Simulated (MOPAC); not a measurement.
**MNDO (COSMO water) run of C2H8Si (SiEtH3)**

What is the vertical ionisation energy of C2H8Si (SiEtH3) at MNDO (COSMO water)? 

The calculation is run with MOPAC 23.2.5.

**1. The structure to begin with**

C2H8Si has 11 atoms, charge 0, and is taken as a singlet. As SMILES, `[H][Si]([H])([H])CC`. The coordinates come from a GFN2-xTB relaxation.

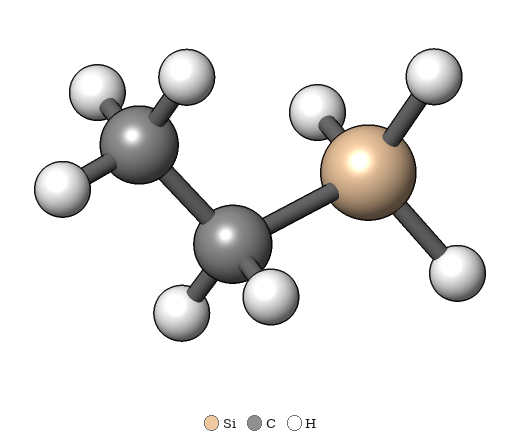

Viewed from a chosen angle; silicon light orange, carbon grey, hydrogen white.

**2. The charge distribution at MNDO (COSMO water)**

mol.xyz

```xyz
11
MNDO properties
Si    -0.305440    -0.417630    -1.398980
C     -0.287510    -0.416870     0.502940
C      0.524350     0.732830     1.090360
H      0.119170    -1.361270     0.869600
H     -1.310740    -0.357840     0.879710
H      0.505600     0.708020     2.179840
H      1.562010     0.673650     0.768570
H      0.123950     1.691430     0.766640
H      1.069910    -0.448540    -1.903060
H     -0.970690     0.795280    -1.883150
H     -1.030600    -1.599060    -1.872470
```

c2h8si.mop

```
MNDO PRTINT EPS=78.4 VECTORS 1SCF AUX(PRECISION=6) T=10M THREADS=1
MNDO properties

Si -0.30544 1 -0.41763 1 -1.39898 1
C  -0.28751 1 -0.41687 1  0.50294 1
C   0.52435 1  0.73283 1  1.09036 1
H   0.11917 1 -1.36127 1  0.86960 1
H  -1.31074 1 -0.35784 1  0.87971 1
H   0.50560 1  0.70802 1  2.17984 1
H   1.56201 1  0.67365 1  0.76857 1
H   0.12395 1  1.69143 1  0.76664 1
H   1.06991 1 -0.44854 1 -1.90306 1
H  -0.97069 1  0.79528 1 -1.88315 1
H  -1.03060 1 -1.59906 1 -1.87247 1
```

Command:

```console
$ obabel mol.xyz -omop -xk "MNDO PRTINT EPS=78.4 VECTORS 1SCF AUX(PRECISION=6) T=10M THREADS=1" -O c2h8si.mop
$ mopac c2h8si.mop
```

c2h8si.out:

```text
MOPAC v23.2.5
MNDO CALCULATION RESULTS
[...]
           Empirical Formula: C2 H8 Si  =    11 atoms
      MOLECULAR POINT GROUP   :   Cs
[...]
     SCF FIELD WAS ACHIEVED
[...]
          FINAL HEAT OF FORMATION =        -16.51437 KCAL/MOL =     -69.09611 KJ/MOL
          VAN DER WAALS AREA      =        115.09 SQUARE ANGSTROMS
          DIELECTRIC ENERGY       =         -0.13967 EV
          COSMO AREA              =        115.09 SQUARE ANGSTROMS
          COSMO VOLUME            =        104.25 CUBIC ANGSTROMS
          IONIZATION POTENTIAL    =         10.857428 EV
          HOMO LUMO ENERGIES (EV) =        -10.857  2.237
          NO. OF FILLED LEVELS    =         10
          MOLECULAR WEIGHT        =         60.1707         POINT GROUP:  Cs
[...]
                             CARTESIAN COORDINATES
   1   Si       -0.305440000    -0.417630000    -1.398980000
   2    C       -0.287510000    -0.416870000     0.502940000
   3    C        0.524350000     0.732830000     1.090360000
   4    H        0.119170000    -1.361270000     0.869600000
   5    H       -1.310740000    -0.357840000     0.879710000
   6    H        0.505600000     0.708020000     2.179840000
   7    H        1.562010000     0.673650000     0.768570000
   8    H        0.123950000     1.691430000     0.766640000
   9    H        1.069910000    -0.448540000    -1.903060000
  10    H       -0.970690000     0.795280000    -1.883150000
  11    H       -1.030600000    -1.599060000    -1.872470000
[...]
              NET ATOMIC CHARGES AND DIPOLE CONTRIBUTIONS
  ATOM NO.   TYPE          CHARGE      No. of ELECS.   s-Pop       p-Pop
    1         Si           1.525266        2.4747     1.03825     1.43648
    2          C          -0.403982        4.4040     1.27033     3.13365
    3          C           0.049831        3.9502     1.20856     2.74161
    4          H           0.014325        0.9857     0.98567
    5          H           0.014626        0.9854     0.98537
    6          H          -0.013703        1.0137     1.01370
    7          H          -0.011609        1.0116     1.01161
    8          H          -0.011862        1.0119     1.01186
    9          H          -0.388122        1.3881     1.38812
   10          H          -0.387756        1.3878     1.38776
   11          H          -0.387016        1.3870     1.38702
 DIPOLE           X         Y         Z       TOTAL
 POINT-CHG.    -0.037    -0.047    -0.537     0.540
 HYBRID        -0.024    -0.043     0.602     0.604
 SUM           -0.061    -0.090     0.065     0.127
[...]
 * JOB ENDED NORMALLY *
[...]
```

Run time: 0.04 s. Hardware: 1 thread of Arm Neoverse N1, shared host.

Atomic charges (e):

```csv
atom,program's own
Si1,+1.525
C2,-0.404
C3,+0.050
H4,+0.014
H5,+0.015
H6,-0.014
H7,-0.012
H8,-0.012
H9,-0.388
H10,-0.388
H11,-0.387
```

**3. The doublet cation**

mol.xyz is that of step 2.

mol.mop

```
MNDO DOUBLET CHARGE=1 PRTINT RHF VECTORS EPS=78.4 1SCF AUX(PRECISION=9) THREADS=1
MNDO properties

Si -0.30544 1 -0.41763 1 -1.39898 1
C  -0.28751 1 -0.41687 1  0.50294 1
C   0.52435 1  0.73283 1  1.09036 1
H   0.11917 1 -1.36127 1  0.86960 1
H  -1.31074 1 -0.35784 1  0.87971 1
H   0.50560 1  0.70802 1  2.17984 1
H   1.56201 1  0.67365 1  0.76857 1
H   0.12395 1  1.69143 1  0.76664 1
H   1.06991 1 -0.44854 1 -1.90306 1
H  -0.97069 1  0.79528 1 -1.88315 1
H  -1.03060 1 -1.59906 1 -1.87247 1
```

Command:

```console
$ obabel mol.xyz -omop -xk "MNDO DOUBLET CHARGE=1 PRTINT RHF VECTORS EPS=78.4 1SCF AUX(PRECISION=9) THREADS=1" -O mol.mop
$ mopac mol.mop
```

mol.out:

```text
MOPAC v23.2.5
MNDO CALCULATION RESULTS
[...]
           Empirical Formula: C2 H8 Si  =    11 atoms
      MOLECULAR POINT GROUP   :   Cs
[...]
     SCF FIELD WAS ACHIEVED
[...]
          FINAL HEAT OF FORMATION =        167.93943 KCAL/MOL =     702.65860 KJ/MOL
          VAN DER WAALS AREA      =        115.09 SQUARE ANGSTROMS
          DIELECTRIC ENERGY       =         -2.70660 EV
          COSMO AREA              =        115.09 SQUARE ANGSTROMS
          COSMO VOLUME            =        104.25 CUBIC ANGSTROMS
          IONIZATION POTENTIAL    =         12.952411 EV          STATE:   1 DOUBLET A'
          HOMO (SOMO) LUMO (EV)   =      -12.387 ( -9.039)  0.481
          NO. OF FILLED LEVELS    =          9
          AND NO. OF OPEN LEVELS  =          1
          MOLECULAR WEIGHT        =         60.1707         POINT GROUP:  Cs
[...]
                             CARTESIAN COORDINATES
   1   Si       -0.305440000    -0.417630000    -1.398980000
   2    C       -0.287510000    -0.416870000     0.502940000
   3    C        0.524350000     0.732830000     1.090360000
   4    H        0.119170000    -1.361270000     0.869600000
   5    H       -1.310740000    -0.357840000     0.879710000
   6    H        0.505600000     0.708020000     2.179840000
   7    H        1.562010000     0.673650000     0.768570000
   8    H        0.123950000     1.691430000     0.766640000
   9    H        1.069910000    -0.448540000    -1.903060000
  10    H       -0.970690000     0.795280000    -1.883150000
  11    H       -1.030600000    -1.599060000    -1.872470000
[...]
              NET ATOMIC CHARGES AND DIPOLE CONTRIBUTIONS
  ATOM NO.   TYPE          CHARGE      No. of ELECS.   s-Pop       p-Pop
    1         Si           1.619559        2.3804     1.07949     1.30095
    2          C          -0.172121        4.1721     1.30167     2.87046
    3          C           0.009487        3.9905     1.22352     2.76699
    4          H           0.128601        0.8714     0.87140
    5          H           0.129352        0.8706     0.87065
    6          H           0.136459        0.8635     0.86354
    7          H           0.046673        0.9533     0.95333
    8          H           0.047224        0.9528     0.95278
    9          H          -0.318677        1.3187     1.31868
   10          H          -0.314688        1.3147     1.31469
   11          H          -0.311868        1.3119     1.31187
 DIPOLE           X         Y         Z       TOTAL
 POINT-CHG.    -0.320    -0.430     1.798     1.877
 HYBRID        -0.045    -0.082     0.375     0.386
 SUM           -0.365    -0.512     2.173     2.262
[...]
 * JOB ENDED NORMALLY *
[...]
```

Wall time 0.06 s (1 thread of Arm Neoverse N1, shared host).

Atomic charges (e):

```csv
atom,program's own
Si1,+1.620
C2,-0.172
C3,+0.009
H4,+0.129
H5,+0.129
H6,+0.136
H7,+0.047
H8,+0.047
H9,-0.319
H10,-0.315
H11,-0.312
```

**4. Outcome**

At MNDO (COSMO water):

| quantity | value |
| --- | --- |
| singlet C2H8Si: dipole moment | 0.13 D |
| singlet C2H8Si: HOMO energy | -10.86 eV |
| singlet C2H8Si: LUMO energy | 2.24 eV |
| singlet C2H8Si: HOMO–LUMO gap | 13.09 eV |
| singlet C2H8Si: heat of formation | -16.5 kcal/mol |
| doublet cation: heat of formation | 167.9 kcal/mol |
| vertical ionisation energy (to the doublet cation) | 7.999 eV |

In words: Removing an electron at fixed nuclei costs 8.00 eV (772 kJ/mol). The continuum is in equilibrium with both charges, so this lies below a true vertical value in solution, where the slow polarisation stays frozen.
